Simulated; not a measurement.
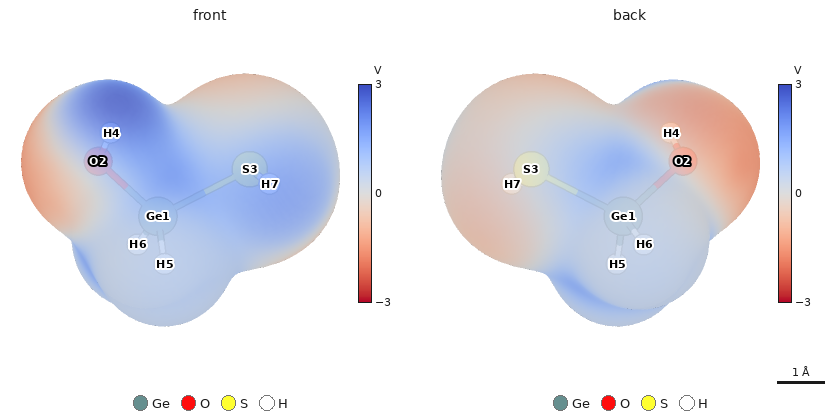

*GeH4OS (SMILES [OH][GeH2][SH]). The molecular electrostatic potential painted on the density surface at 0.002 e/bohr³, seen from the front and from behind; the colour scale runs from red (negative) to blue (positive).*

Geometry: r2SCAN-D4/def2-TZVP.

Method: isolated molecule in a Gaussian basis; Kohn-Sham density functional theory, functional PBE0.

```xyz
7

Ge   -1.4860   -1.3694   -1.2120
O    -3.1933   -1.8644   -1.1260
S    -1.1230   -0.0432   -2.9627
H    -3.7911   -1.1162   -1.2316
H    -1.0834   -0.6012    0.0562
H    -0.7365   -2.6836   -1.4111
H    -1.1502    1.0790   -2.2253
```

Describe the electrostatic potential map.

Answer. The most negative region (about −1.4 V, or −32 kcal/mol for a unit charge) lies over O2, the most positive (about +2.4 V, or +55 kcal/mol for a unit charge) over H4. O2 is a likely acceptor of a hydrogen bond.

Run time: the run behind this (7 atoms in its input) took 4.2 s of wall time on 2 threads of Intel Xeon Platinum 8259CL (Skylake/Cascade Lake). The host was shared, and the program was a development build.
